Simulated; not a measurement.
## Single-point calculation, with input and output: BH$_{2}$

BH$_{2}$, multiplicity 2, computed with HF/def2-TZVPP, UHF.

The geometry was optimised with PBE0/def2-SVP.

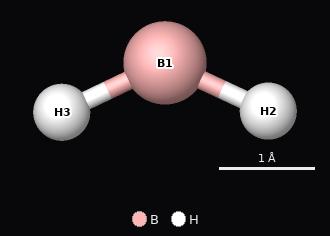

**Figure 1.** The input geometry (ball-and-stick view, seen on its broad side; atoms are numbered from 1 in the order of the input). Bond lengths as drawn: B–H 1.21 Å.

## Summary

| quantity | value |
| --- | --- |
| outcome | converged |
| total energy | −25.760425 hartree |
| basis functions | 59 |
| ⟨S²⟩ | 0.754 |
| SCF solution under orbital rotations | stable |
| hardware | 1 thread of Arm Neoverse V2, 24 GiB of memory available, shared host |
| peak memory | 0.086 GiB |

## Input file
```yaml
crystal:
  periodic: [false, false, false]
  atoms:
    - symbol: B
      position_ang: [0.004062, -1.281220, 0.281718]
    - symbol: H
      position_ang: [-1.105218, -1.751836, 0.300591]
    - symbol: H
      position_ang: [1.061956, -1.820644, 0.487191]
basis:
  gaussian:
    orbitals: def2-TZVPP
magnetization:
  spin_polarized: true
  initial_magnetization: 1
hamiltonian:
  xc: hf
```

Launch command:
```bash
dft run job.yaml --threads 1 --pin off --max-ram 3480MiB --events-out events.jsonl --progress --plain --runs-dir runs
```

## The program's output
```
Functional definition: HF
  name "HF"
  exchange = exact_x
  correlation = 0
343 factors; their error is unknown
mean field evaluation 1: about -700.2317 eV, gradient 7.4e0 eV
mean field evaluation 2: about -700.8497 eV, gradient 2.7e0 eV
mean field evaluation 4: about -700.9724 eV, gradient 3.0e-1 eV
mean field evaluation 8: about -700.9745 eV, gradient 2.9e-2 eV
mean field evaluation 16: about -698.4925 eV, gradient 1.2e1 eV
mean field evaluation 32: about -700.9769 eV, gradient 1.8e-5 eV
mean field -700.97686853 eV, -25.7604247791 hartree, gradient 1.8e-5 eV, S^2 0.753741; 0 other end points of the search recorded, 0 dependent functions left out
reference -700.97686853 eV, -25.7604247791 hartree; 4, 3 occupied and 55, 56 virtual orbitals, 343 factors
Total energy: -700.97686853 eV, -25.7604247791 hartree
```

The run behind this (3 atoms in its input) took 0.12 s (wall time) on one thread of Arm Neoverse V2. The machine was shared, and the program was a development build.
